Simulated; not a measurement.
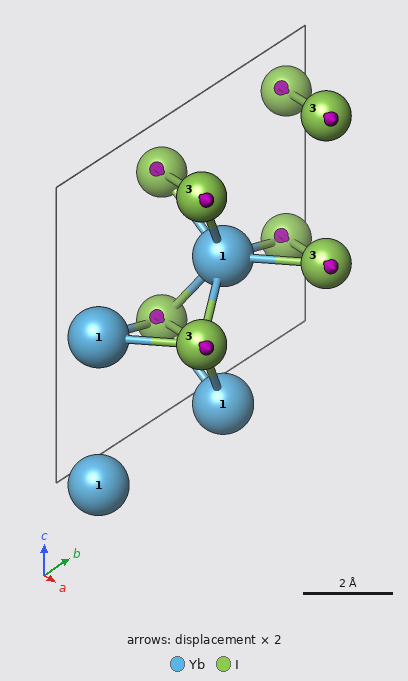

A relaxation of solid YbI₂ (a generated structure, set up in Amm2) (coarse preliminary run). The starting structure is drawn; purple arrows show the displacements (the part carried along by the change of the cell is left out), 2 times their true length.

A ball-and-stick model of the 2 × 2 repeat of the cell, outlined in the plane, without the vacuum, seen slightly off an axis.

Level of theory: DFT PBE, scalar-relativistic, plane waves, PAW.

Input
```yaml
crystal:
  lattice:
    - [15.15589662, 0.0, 0.0]
    - [0.0, 1.70085573, 2.95954929]
    - [0.0, -1.70085573, 2.95954929]
  atoms:
    - { symbol: Yb, position: [0.5, 0.0798, 0.0798], spin: 1.0 }
    - { symbol: I, position: [0.39473999, 0.74699998, 0.74699998] }
    - { symbol: I, position: [0.60526001, 0.74699998, 0.74699998] }
basis:
  ecutwfc: 420
kpoints:
  mp_grid: { grid: [1, 6, 6] }
hamiltonian:
  xc: pbe
scf:
  occupations: { method: gaussian, width: 0.1 }
  lower_state_search: "off"
output:
  forces: true
  stress: true
  eigenvalues: true
  populations: true
magnetization:
  spin_polarized: true
relax:
  adjacent_minimum: "off"
  f_tol: 0.04
  max_steps: 70
  cell: { stress_tol: 0.4 }
```

Run as
```bash
dft run input.yaml --threads 1 --pin off --max-ram 2560MiB --backend cpu --events-out ev --progress --plain --runs-dir out
```

Q: Atoms of which element are displaced furthest, and by how much?

A: Iodine: up to 0.36 Å, against 0.00 Å for ytterbium.

Q: What happened in the run?

A: After 16 accepted moves (19 points after the start) the energy has fallen by 2328 meV per atom. Largest force component: 8.4 eV/Å at the start, 0.0012 eV/Å at the end. The line search rejected the trial step at point 12 of the run. At 2 points the geometry stayed and the basis and grid were re-selected for the new cell (energy shift of 37.8 meV per atom at most each time). The largest moves relative to the cell and the layer's centre, 0.36 Å, are those of I2 and I3. I2 goes along the normal (−a). Yb stays in place. In the plane the drawn cell goes b 6.827 → 8.689 Å (+27.3 %), c 6.827 → 8.689 Å (+27.3 %). Among the contacts that change: Yb1–Yb1 3.402 → 4.344 Å, I2–I2 3.402 → 4.344 Å, I2–I3 3.191 → 3.901 Å, Yb1–I2 2.533 → 3.177 Å. Among the angles between lasting bonds that change: I2–Yb1–I3 78.1° → 75.7°. Within 0.06 Å the space group is P-6m2 at the start and P-6m2 at the end; at a tighter tolerance small leftover displacements or strains of the cell lower it. The program noted that the starting moments weren't kept. The run took 8.7 min on 1 thread of Intel(R) Xeon(R) Platinum 8259CL CPU @ 2.50GHz (Skylake/Cascade Lake), on a shared host, peak memory 0.6 GiB.

Limits of the set-up: layers or molecules are held without a dispersion correction, so their spacing is unreliable; 4f states are treated without a Hubbard U.
